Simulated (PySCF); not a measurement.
NMR shielding calculation, with input and output: C$_{6}$H$_{12}$S

- system: C$_{6}$H$_{12}$S
- method: GIAO PBE0/pcSseg-1 NMR shielding, non-relativistic, gas phase (PySCF 2.14.0)

The geometry comes from this level: GFN2-xTB. Figures and captions count atoms from 1; the log counts them from 0 in places.

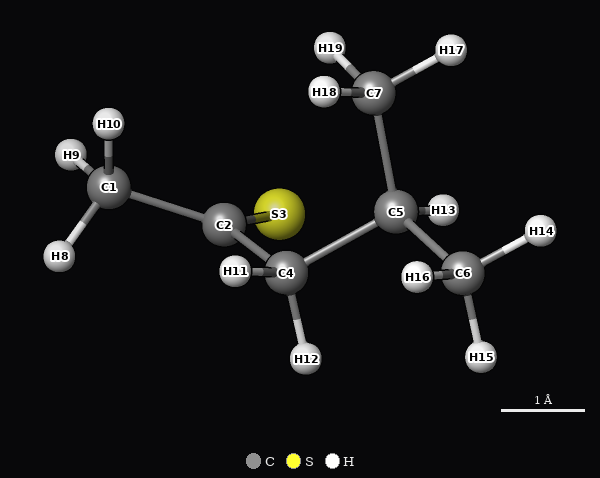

Figure 1. The input geometry (ball-and-stick view, seen at a tilt; atoms are numbered from 1 in the order of the input). Bond lengths as drawn: C–C 1.49 to 1.54 Å, C–H 1.09 Å and C–S 1.63 Å.

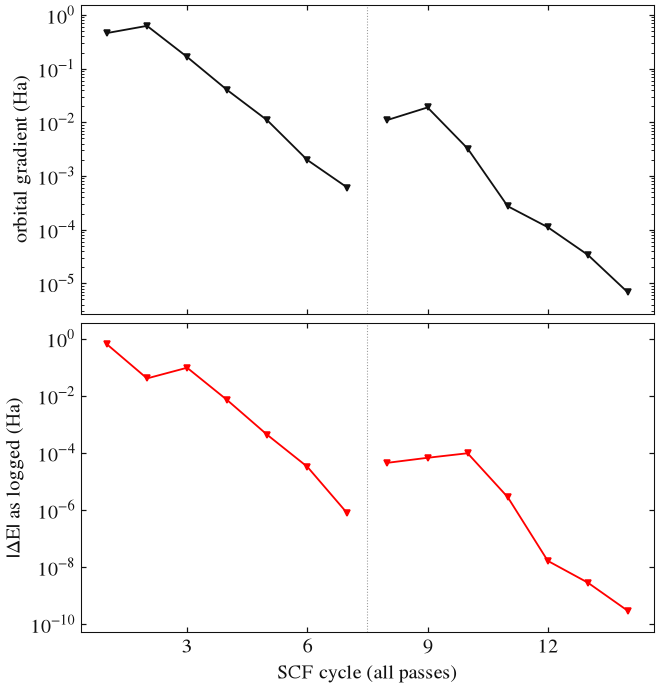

Figure 2. Convergence of the self-consistent field: orbital gradient and size of the energy change against the SCF cycle. The dotted line marks the change from a coarse to the final integration grid. The first 7 cycles use a coarse grid, the final grid takes over at cycle 8, and the field converges after 14 cycles in all.

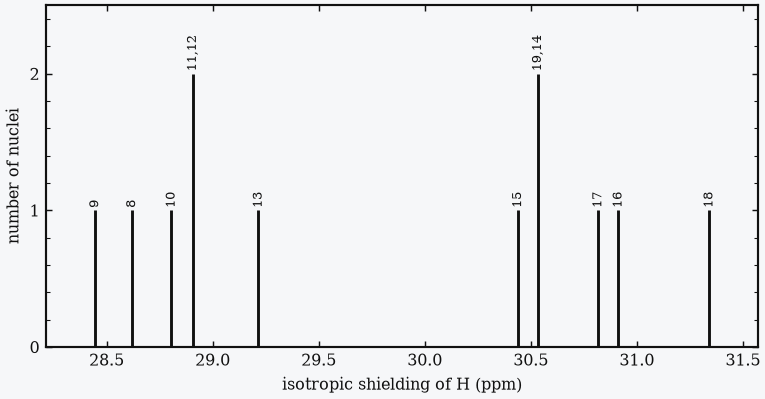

Figure 3. Isotropic shieldings of the hydrogen nuclei in this fixed geometry, labelled by atom number; shielding grows to the right, so chemical shift grows to the left. The least shielded is H9 (28.4 ppm), the most shielded H18 (31.3 ppm).

The input and output of the run follow.

Input
```
{"job": {"kind": "nmr", "xc": "PBE0", "basis": "pcSseg-1"}, "charge": 0, "multiplicity": 1}
C     -2.573881     0.377998     0.318570
C     -1.598796    -0.202665    -0.643740
S     -1.890158    -0.207892    -2.242880
C     -0.345516    -0.787172    -0.075321
C      0.925141    -0.155010    -0.672787
C      2.161844    -0.910382    -0.197136
C      1.015188     1.318976    -0.289477
H     -2.885694    -0.383439     1.035027
H     -3.449130     0.765346    -0.196606
H     -2.100663     1.182383     0.883591
H     -0.335292    -0.673688     1.011153
H     -0.332379    -1.855612    -0.309216
H      0.857614    -0.231059    -1.762624
H      3.059634    -0.472734    -0.627214
H      2.115127    -1.955107    -0.495187
H      2.244441    -0.863437     0.887113
H      1.917537     1.761749    -0.704190
H      1.045721     1.431260     0.793034
H      0.159458     1.869736    -0.674081
```

The first line tells a small driver script what to run in PySCF; the rest is the geometry in Å.

Launched with:
```bash
OMP_NUM_THREADS=1 python <driver script> task.json out
```

What the program printed
```
coarse grid: 15584 points
cycle   1  E = -633.4577455556  dE =  6.283e-01  |g| = 4.612e-01  |ddm| = 3.786e+00
cycle   2  E = -633.4175674990  dE =  4.018e-02  |g| = 6.277e-01  |ddm| = 1.094e+00
cycle   3  E = -633.5125861357  dE = -9.502e-02  |g| = 1.656e-01  |ddm| = 7.367e-01
cycle   4  E = -633.5196009362  dE = -7.015e-03  |g| = 4.003e-02  |ddm| = 2.203e-01
cycle   5  E = -633.5200265766  dE = -4.256e-04  |g| = 1.092e-02  |ddm| = 6.565e-02
cycle   6  E = -633.5200589834  dE = -3.241e-05  |g| = 1.988e-03  |ddm| = 1.479e-02
cycle   7  E = -633.5200597386  dE = -7.552e-07  |g| = 6.064e-04  |ddm| = 2.019e-03
final grid: 143464 points
cycle   8  E = -633.5655023079  dE = -4.462e-05  |g| = 1.106e-02  |ddm| = 3.800e-02
cycle   9  E = -633.5654354524  dE =  6.686e-05  |g| = 1.894e-02  |ddm| = 3.013e-02
cycle  10  E = -633.5655318498  dE = -9.640e-05  |g| = 3.249e-03  |ddm| = 2.358e-02
cycle  11  E = -633.5655346581  dE = -2.808e-06  |g| = 2.736e-04  |ddm| = 3.495e-03
cycle  12  E = -633.5655346746  dE = -1.649e-08  |g| = 1.111e-04  |ddm| = 4.825e-04
cycle  13  E = -633.5655346774  dE = -2.844e-09  |g| = 3.388e-05  |ddm| = 1.272e-04
cycle  14  E = -633.5655346777  dE = -2.915e-10  |g| = 6.750e-06  |ddm| = 4.805e-05
converged SCF energy = -633.5655346777

GIAO shielding tensors (ppm)
atom      isotropic    diamagn.    paramagn.     s11        s22        s33       span
  0 C      137.216     247.588    -110.373    114.388    116.859    180.401     66.013
  1 C      -95.410     259.886    -355.296   -269.622   -161.674    145.066    414.688
  2 S     -444.166    1057.778   -1501.944  -1585.969   -396.032    649.503   2235.472
  3 C      123.897     251.587    -127.690     92.573    127.010    152.110     59.537
  4 C      146.218     247.597    -101.379    128.701    148.181    161.773     33.072
  5 C      161.382     246.980     -85.598    144.487    152.316    187.343     42.856
  6 C      164.554     249.274     -84.720    148.688    158.567    186.406     37.718
  7 H       28.620      28.557       0.062     25.359     27.968     32.531      7.172
  8 H       28.445      29.077      -0.632     24.736     28.320     32.280      7.544
  9 H       28.806      30.030      -1.224     26.005     29.134     31.278      5.273
 10 H       28.893      34.383      -5.490     26.096     28.343     32.241      6.145
 11 H       28.918      32.768      -3.850     25.784     27.933     33.036      7.251
 12 H       29.216      32.855      -3.639     25.115     28.112     34.421      9.307
 13 H       30.548      29.418       1.129     26.505     27.803     37.336     10.831
 14 H       30.439      29.982       0.457     26.256     28.088     36.972     10.716
 15 H       30.912      30.581       0.331     27.240     29.332     36.165      8.926
 16 H       30.817      30.651       0.166     26.460     28.159     37.832     11.371
 17 H       31.341      31.971      -0.630     28.300     29.339     36.384      8.085
 18 H       30.517      31.764      -1.247     25.712     30.454     35.385      9.673
```

Key numbers

| quantity | value |
| --- | --- |
| outcome | converged |
| total energy | −633.565535 hartree |
| HOMO | −6.24 eV |
| LUMO | −1.88 eV |
| dipole moment | 2.69 D |
| isotropic shielding, C | −95.4 to 164.6 ppm |
| isotropic shielding, S | −444.2 ppm |
| isotropic shielding, H | 28.4 to 31.3 ppm |
| hardware | 1 CPU thread, shared host |
| wall time | 33 s |
| peak memory | 0.89 GiB |

Hardware used: one thread of Arm Neoverse V1. The machine was shared with other jobs.
